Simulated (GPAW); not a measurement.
# BiCl3 monolayer: work function by functional and basis, part 2 of 2

Wanted: work functions and dipole of BiCl3 monolayer, with the cost of each level. Where a layer proves gapped, the work function hangs on where the smearing puts the Fermi level, and the band edges take its place.

GPAW 26.7.0; GPAW, PAW setups; layer in a repeated cell with vacuum, relaxation of atoms and in-plane cell (the session's first sound run).

So far, upper work function (eV): step 3 (plane waves, PBE) 5.46; step 4 (GPAW, PAW setups) 5.89; step 5 (revPBE) 5.32.

### 6. OptPBE vdW: xc = "optPBE-vdW"

Level of this step: GPAW, PAW setups; slab in vacuum (GPAW).

The same geometry under optPBE-vdW, to see how far the functional moves the levels against the vacuum (the van der Waals functionals take revPBE setups).

Input file run.py:

```python
import json
import numpy as np
from ase import Atoms
from gpaw import GPAW, PW

slab = Atoms(
    ['Cl', 'Cl', 'Cl', 'Bi', 'Bi', 'Cl', 'Cl', 'Cl'],
    positions=[
        [4.50103, 0.00000, 9.00000],
        [-2.25051, 3.89801, 9.00000],
        [1.31384, 2.27563, 9.00000],
        [0.00000, 4.11577, 10.56874],
        [3.56435, 2.05788, 10.56874],
        [2.62768, -0.00000, 12.13748],
        [-1.31384, 2.27563, 12.13748],
        [2.25051, 3.89801, 12.13748]],
    cell=[[7.12871, 0.0, 0.0], [-3.56435, 6.17364, 0.0], [0.0, 0.0, 21.1375]],
    pbc=[True, True, False])

slab.calc = GPAW(mode=PW(400), xc='optPBE-vdW', kpts={'size': (6, 6, 1), 'gamma': True},
                 occupations={'name': 'fermi-dirac', 'width': 0.05}, nbands='160%',
                 convergence={'density': 1e-05}, maxiter=200,
                 poissonsolver={'dipolelayer': 'xy'},
                 symmetry={'tolerance': 1e-3}, txt='slab.txt')
result = {}
energy = slab.get_potential_energy()
fermi = slab.calc.get_fermi_level()
v = slab.calc.get_electrostatic_potential().mean((0, 1)) - fermi
n = slab.calc.get_pseudo_density().mean((0, 1))
L = slab.cell[2, 2]
z = np.arange(len(v)) * L / len(v)
low, high = slab.positions[:, 2].min(), slab.positions[:, 2].max()
below, above = np.interp([low - 6.8, high + 6.8], z, v)
slopes = [np.interp(x, z, np.gradient(v, z)) for x in (low - 6.8, high + 6.8)]
eps = np.array([[slab.calc.get_eigenvalues(k, s) for k in range(len(slab.calc.get_ibz_k_points()))]
                for s in range(slab.calc.get_number_of_spins())]) - fermi
top, bottom = eps[eps < 0].max(), eps[eps > 0].min()
dipole = slab.get_dipole_moment()[2]
print(f'energy {energy:.4f} eV, Fermi level {fermi:.4f} eV, dipole {dipole:.5f} e A')
print(f'potential 6.8 A off the faces, from the Fermi level: lower {below:.4f} eV, upper {above:.4f} eV')
print(f'slope of the potential there: lower {slopes[0]:.5f}, upper {slopes[1]:.5f} eV/A')
print(f'nearest levels on the mesh: {top:.4f} and {bottom:.4f} eV')
print('magnetic moment', round(slab.get_magnetic_moment(), 3))
result.update(energy=energy, fermi=fermi, dipole=dipole, below=below, above=above, slopes=slopes, edges=[top, bottom],
              z=z.tolist(), v=v.tolist(), n=n.tolist(), positions=slab.positions.tolist(),
              forces=slab.get_forces(apply_constraint=False).tolist(), moments=slab.get_magnetic_moments().tolist())
json.dump(result, open('result.json', 'w'))
```

Command:

```bash
OMP_NUM_THREADS=1 OPENBLAS_NUM_THREADS=1 python run.py
```

The program printed:

```text
energy -92.2425 eV, Fermi level -3.3716 eV, dipole -0.00042 e A
potential 6.8 A off the faces, from the Fermi level: lower 5.6406 eV, upper 5.6431 eV
slope of the potential there: lower -0.00001, upper 0.00001 eV/A
nearest levels on the mesh: -2.3448 and 1.0318 eV
magnetic moment 0.0
```

Run time: 3.9 min. Hardware: 1 thread of Arm Neoverse V1, shared host; peak memory 1.1 GiB.

Numbers from this step:

* dipole along the normal: -4.21e-4 e·Å
* levels nearest the Fermi level on the mesh: -2.345, 1.032 eV from the Fermi level
* upper work function: 5.643 eV
* lower work function: 5.641 eV
* upper ionisation energy: 7.988 eV

Electrostatic potential energy of an electron (without an applied field's), less the Fermi level, planar mean against z:

| z (Å) | electrostatic potential energy of an electron (without an applied field's), less the Fermi level, planar mean (eV) |
| --- | --- |
| 0 | 5.64 |
| 1 | 5.64 |
| 2 | 5.64 |
| 3 | 5.64 |
| 4 | 5.64 |
| 5 | 5.64 |
| 6 | 5.64 |
| 7 | 5.60 |
| 8 | 4.51 |
| 9 | -9.32 |
| 10 | -3.15 |
| 11 | -4.84 |
| 12 | -8.47 |
| 13 | 3.85 |
| 14 | 5.58 |
| 15 | 5.64 |
| 16 | 5.64 |
| 17 | 5.64 |
| 18 | 5.64 |
| 19 | 5.64 |
| 20 | 5.64 |
| 21 | 5.64 |

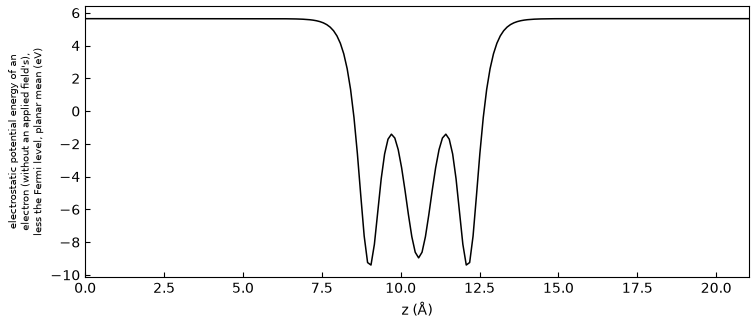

Electrostatic potential energy of an electron (without an applied field's), less the Fermi level, planar mean, plotted against z.

The highest filled level lies 2.34 eV under the Fermi level, so the ionisation energy from the upper face is 5.643 + 2.34 = 7.988 eV, against 7.789 eV in the base run.

### 7. Self-consistent run: xc = "LDA"

The same geometry under LDA, to see how far the functional moves the levels against the vacuum.

run.py: that of step 6 with these lines changed.

```diff
@@ -19,3 +19,3 @@
 
-slab.calc = GPAW(mode=PW(400), xc='optPBE-vdW', kpts={'size': (6, 6, 1), 'gamma': True},
+slab.calc = GPAW(mode=PW(400), xc='LDA', kpts={'size': (6, 6, 1), 'gamma': True},
                  occupations={'name': 'fermi-dirac', 'width': 0.05}, nbands='160%',
```

The program printed:

```text
energy -31.0416 eV, Fermi level -3.5987 eV, dipole -0.00042 e A
potential 6.8 A off the faces, from the Fermi level: lower 5.8224 eV, upper 5.8249 eV
slope of the potential there: lower -0.00001, upper 0.00001 eV/A
nearest levels on the mesh: -2.1688 and 1.0199 eV
magnetic moment 0.0
```

It took 3.1 min on 1 thread; peak memory 0.48 GiB.

This step gave:

```yaml
levels_nearest_the_fermi_level_on_the_mesh: -2.169, 1.020 eV from the Fermi level
upper_work_function: 5.825 eV
lower_work_function: 5.822 eV
upper_ionisation_energy: 7.994 eV
```

The highest filled level lies 2.17 eV under the Fermi level, so the ionisation energy from the upper face is 5.825 + 2.17 = 7.994 eV, against 7.789 eV in the base run.

### 8. Self-consistent run: xc = "RPBE"

The same geometry under RPBE, to see how far the functional moves the levels against the vacuum.

run.py: that of step 7 with these lines changed.

```diff
@@ -19,3 +19,3 @@
 
-slab.calc = GPAW(mode=PW(400), xc='LDA', kpts={'size': (6, 6, 1), 'gamma': True},
+slab.calc = GPAW(mode=PW(400), xc='RPBE', kpts={'size': (6, 6, 1), 'gamma': True},
                  occupations={'name': 'fermi-dirac', 'width': 0.05}, nbands='160%',
```

The program printed:

```text
energy -26.2686 eV, Fermi level -3.0735 eV, dipole -0.00042 e A
potential 6.8 A off the faces, from the Fermi level: lower 5.3201 eV, upper 5.3226 eV
slope of the potential there: lower -0.00001, upper 0.00001 eV/A
nearest levels on the mesh: -2.3972 and 1.0343 eV
magnetic moment 0.0
```

Wall time 3.2 min (1 thread); peak memory 0.49 GiB.

Numbers from this step:

- dipole along the normal: -4.22e-4 e·Å
- levels nearest the Fermi level on the mesh: -2.397, 1.034 eV from the Fermi level
- upper work function: 5.323 eV
- lower work function: 5.320 eV
- upper ionisation energy: 7.720 eV

The highest filled level lies 2.40 eV under the Fermi level, so the ionisation energy from the upper face is 5.323 + 2.40 = 7.720 eV, against 7.789 eV in the base run.

### 9. Real-space grid: mode = "fd"

A real-space grid is a second complete basis, so it checks the plane-wave result.

run.py: that of step 8 with these lines changed.

```diff
@@ -3,3 +3,3 @@
 from ase import Atoms
-from gpaw import GPAW, PW
+from gpaw import GPAW
 
@@ -19,3 +19,3 @@
 
-slab.calc = GPAW(mode=PW(400), xc='RPBE', kpts={'size': (6, 6, 1), 'gamma': True},
+slab.calc = GPAW(mode='fd', h=0.18, xc='PBE', kpts={'size': (6, 6, 1), 'gamma': True},
                  occupations={'name': 'fermi-dirac', 'width': 0.05}, nbands='160%',
```

The program printed:

```text
energy -28.0141 eV, Fermi level -5.4702 eV, dipole -0.00051 e A
potential 6.8 A off the faces, from the Fermi level: lower 5.4690 eV, upper 5.4715 eV
slope of the potential there: lower -0.00000, upper 0.00000 eV/A
nearest levels on the mesh: -2.3139 and 1.0291 eV
magnetic moment 0.0
```

Wall time 16 min (1 thread); peak memory 2.1 GiB.

Numbers from this step:

```yaml
dipole_along_the_normal: -5.05e-4 e·Å
levels_nearest_the_fermi_level_on_the_mesh: -2.314, 1.029 eV from the Fermi level
upper_work_function: 5.471 eV
lower_work_function: 5.469 eV
upper_ionisation_energy: 7.785 eV
```

The highest filled level lies 2.31 eV under the Fermi level, so the ionisation energy from the upper face is 5.471 + 2.31 = 7.785 eV, against 7.789 eV in the base run.

### 10. Atomic orbitals: mode = "lcao"

Atom-centred orbitals end a few angstrom from the surface, which tests how much the density's tail matters.

run.py: that of step 9 with these lines changed.

```diff
@@ -19,4 +19,4 @@
 
-slab.calc = GPAW(mode='fd', h=0.18, xc='PBE', kpts={'size': (6, 6, 1), 'gamma': True},
-                 occupations={'name': 'fermi-dirac', 'width': 0.05}, nbands='160%',
+slab.calc = GPAW(mode='lcao', basis='dzp', h=0.18, xc='PBE', kpts={'size': (6, 6, 1), 'gamma': True},
+                 occupations={'name': 'fermi-dirac', 'width': 0.05}, nbands='120%',
                  convergence={'density': 1e-05}, maxiter=200,
```

The program printed:

```text
energy -23.5967 eV, Fermi level -5.2131 eV, dipole -0.00051 e A
potential 6.8 A off the faces, from the Fermi level: lower 5.2118 eV, upper 5.2143 eV
slope of the potential there: lower 0.00000, upper 0.00000 eV/A
nearest levels on the mesh: -2.2737 and 1.0600 eV
magnetic moment 0.0
```

Wall time 29 s (1 thread); peak memory 0.57 GiB.

This step gave:

```yaml
dipole_along_the_normal: -5.07e-4 e·Å
levels_nearest_the_fermi_level_on_the_mesh: -2.274, 1.060 eV from the Fermi level
upper_work_function: 5.214 eV
lower_work_function: 5.212 eV
upper_ionisation_energy: 7.488 eV
```

The electrostatic potential energy of an electron (without an applied field's), less the Fermi level, planar mean by z:

| z (Å) | electrostatic potential energy of an electron (without an applied field's), less the Fermi level, planar mean (eV) |
| --- | --- |
| 0 | 5.21 |
| 2 | 5.21 |
| 4 | 5.21 |
| 6 | 5.21 |
| 8 | 4.29 |
| 10 | -3.32 |
| 12 | -8.65 |
| 14 | 5.20 |
| 16 | 5.21 |
| 18 | 5.21 |
| 20 | 5.21 |

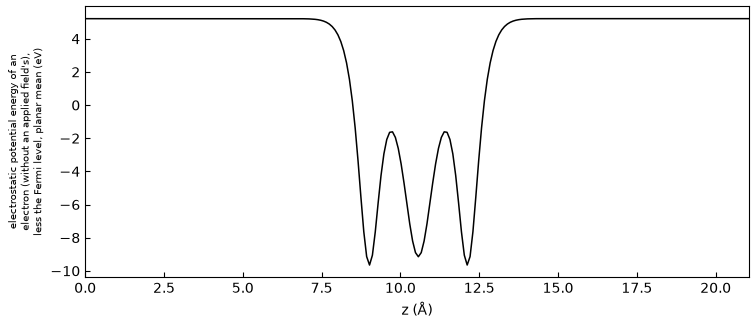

Electrostatic potential energy of an electron (without an applied field's), less the Fermi level, planar mean, plotted against z.

The highest filled level lies 2.27 eV under the Fermi level, so the ionisation energy from the upper face is 5.214 + 2.27 = 7.488 eV, against 7.789 eV in the base run.

### 11. Cost and result by level

Times are for 1 thread of Arm Neoverse V1, shared host. Results by setting:

```
no.         run  upper ionisation energy (eV)     time  memory (GiB)
  1          pw                         7.789  3.2 min          0.49
  2     vdW DF2                         8.186  3.8 min           1.1
  3      revPBE                         7.708  3.2 min          0.49
  4  optPBE vdW                         7.988  3.9 min           1.1
  5         LDA                         7.994  3.1 min          0.48
  6        RPBE                         7.720  3.2 min          0.49
  7          fd                         7.785   16 min           2.1
  8        lcao                         7.488     29 s          0.57
```

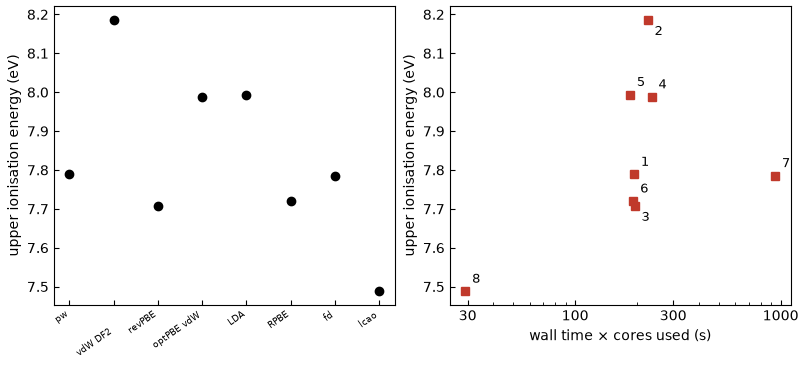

The series as plots; the last panel sets the first result against cost, with the runs numbered as in the table.

### 12. Side by side

Results and costs are gathered.

This step: comparison of work functions, dipole and cost (GPAW 26.7.0).

Ladder, by row:

| step | code | work function, upper (eV) | work function, lower (eV) | dipole (e Å) | wall time (s) | peak memory (GiB) | threads |
| --- | --- | --- | --- | --- | --- | --- | --- |
| pw | GPAW | 5.464 | 5.462 | -4.22e-4 | 193.4 | 0.49 | 1 |
| vdW-DF2 | GPAW | 5.887 | 5.885 | -4.20e-4 | 225.2 | 1.07 | 1 |
| revPBE | GPAW | 5.319 | 5.317 | -4.22e-4 | 194.6 | 0.49 | 1 |
| optPBE-vdW | GPAW | 5.643 | 5.641 | -4.21e-4 | 235.4 | 1.07 | 1 |
| LDA | GPAW | 5.825 | 5.822 | -4.21e-4 | 184.8 | 0.48 | 1 |
| RPBE | GPAW | 5.323 | 5.32 | -4.22e-4 | 191.7 | 0.49 | 1 |
| fd | GPAW | 5.471 | 5.469 | -5.05e-4 | 938.6 | 2.07 | 1 |
| lcao | GPAW | 5.214 | 5.212 | -5.07e-4 | 29.17 | 0.57 | 1 |

### 13. Outcome

- work function, both faces (Fermi level placed in the gap by the smearing): 5.46 eV
- ionisation energy from the upper face (highest filled level on the mesh): 7.79 eV
- electron affinity from the upper face (lowest empty Kohn-Sham level on the mesh): 4.44 eV
- dipole along the normal: -4.2e-4 e Å

**Reading.** With plane waves and PBE the ionisation energy from the upper face is 7.79 eV and the Kohn-Sham electron affinity 4.44 eV. The levels nearest the Fermi level on the mesh lie 3.35 eV apart, so the slab is gapped there: the smearing puts the Fermi level inside the gap, and from either face the ionisation energy is the work function plus 2.3 eV. Both are Kohn-Sham levels on the mesh, and semilocal gaps are too small, so the affinity tends to come out too large and the ionisation energy too small. Work functions of a gapped slab move with the place of the Fermi level in the gap; over the runs without a planted fault the highest filled level on the mesh lies 7.49 (lcao) to 8.19 eV (vdW-DF2) under the upper vacuum level. The starting lattice was a guess from atomic radii; the relaxation moved it by 15 %. With elements this heavy, spin-orbit coupling can move band edges by tenths of an eV. The small printed dipole stands for a step of 1.7 meV from the lower to the upper face, and the probes find 2.5 meV; values this small are near the numerical noise of both. The layer's cell and atoms come from the relaxation; spin-orbit coupling and temperature are left out.

[Logs are printed without paths, hosts, clocks, repeated set-up lines and the standing remarks that a program may print on its own settings, such as how far it seeks lower states.]

[Hosts, paths, dates, database ids (printed as entryN), source tags and the programs' standing remarks are cut or masked in the printed files.]
